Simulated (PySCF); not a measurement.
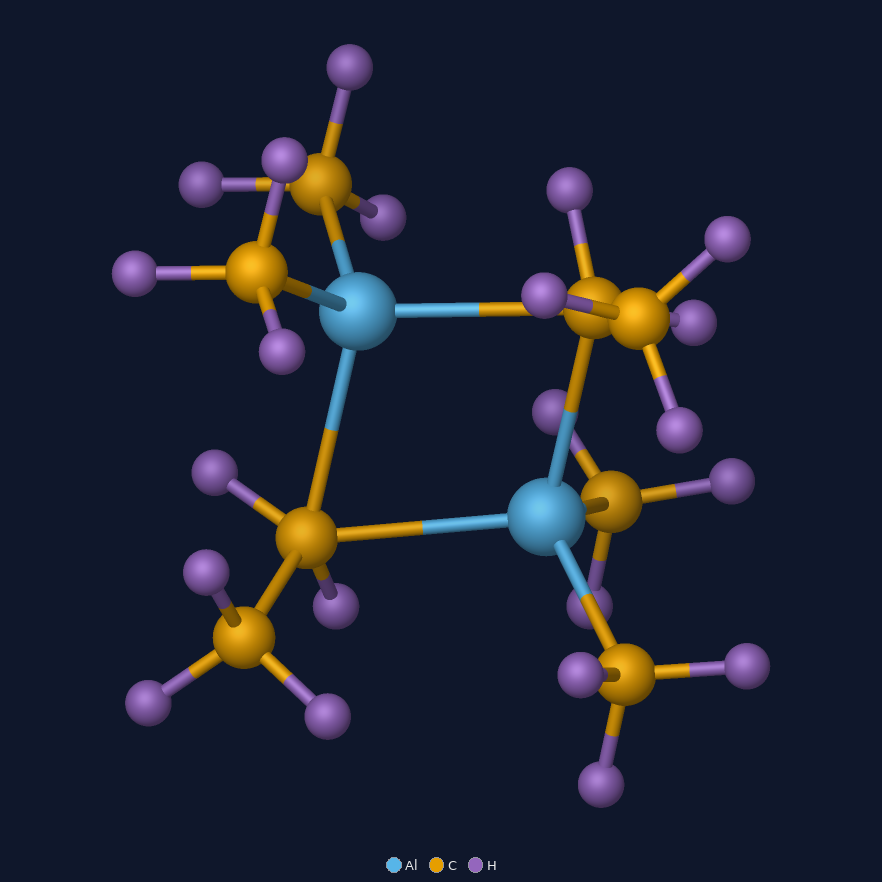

The geometry was computed by an optimisation with PBE0-D3(BJ)/def2-SVP. No frequency run is at hand to confirm it as a minimum. Program: PySCF 2.14.0.

Tabulate dipole (D) at these levels: B3LYP/def2-SVPD; B3LYP/pcSseg-1 (pcSseg-2 on Al); PBE/pcSseg-1 (pcSseg-2 on Al); PBE0/pcSseg-1 (pcSseg-2 on Al).

```
                          level  dipole (D)
                B3LYP/def2-SVPD        0.45
B3LYP/pcSseg-1 (pcSseg-2 on Al)        0.49
  PBE/pcSseg-1 (pcSseg-2 on Al)        0.48
 PBE0/pcSseg-1 (pcSseg-2 on Al)        0.48
```

Time and hardware: 4 timed runs behind this (inputs of 32 atoms) needed 1.8 to 3.8 min of wall time each, on 2 threads of AMD EPYC 7R43. The hosts were shared with other jobs, which can slow a run.
